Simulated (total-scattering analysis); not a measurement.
# The surroundings of an atom in disordered B₂O₃

The sample is disordered B₂O₃ at 1500 K, 70 atoms in a periodic box. The method: ab initio molecular dynamics, DFT, PBE, plane waves, PAW, Langevin thermostat, no spin, fixed volume, run in the unnamed code. The density is 1.55 g/cm³, the mean pressure −2.3 GPa. All curves are averages over 0.7 ps. That is long enough for bond lengths and angles, too short for slow changes of the network. It starts from the last frame of a classical run.

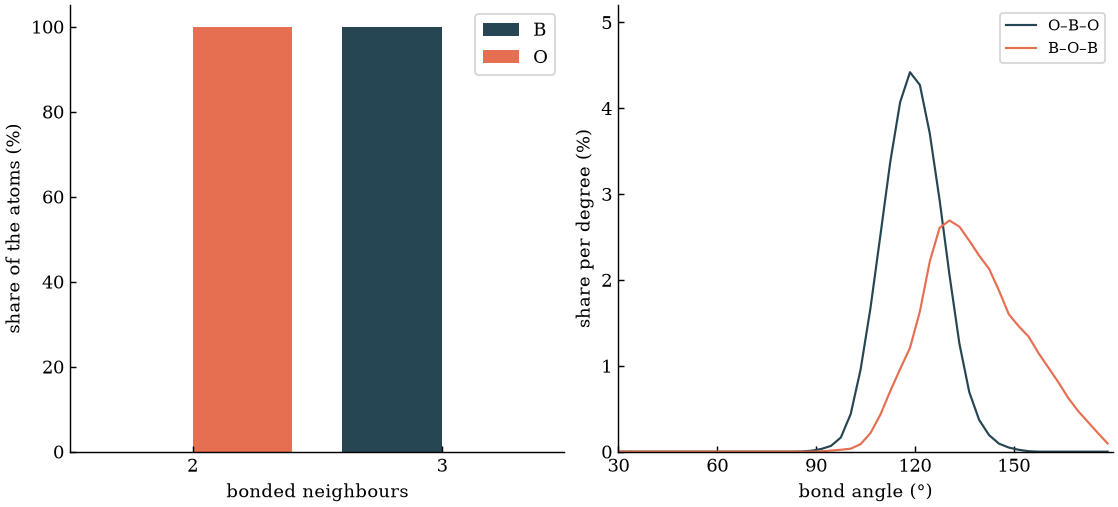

Two atoms count as bonded up to 1.88 Å for B–O, the first minimum of their pair function; no other pairs are counted. All B atoms have three neighbours. All O atoms have two neighbours. The O–B–O angle is most often about 119°, near the 120° in a flat triangle. The B–O–B angle is most often about 129°, the angle at the corner that two polyhedra share.

Values given without a source come from calculations.

The run (unnamed code, dynamics of 900 steps, PBE, B2O3, 70 atoms, k-mesh 1×1×1, cutoff 420 eV) took 62 min on 4 threads of Arm Neoverse V2, shared host.
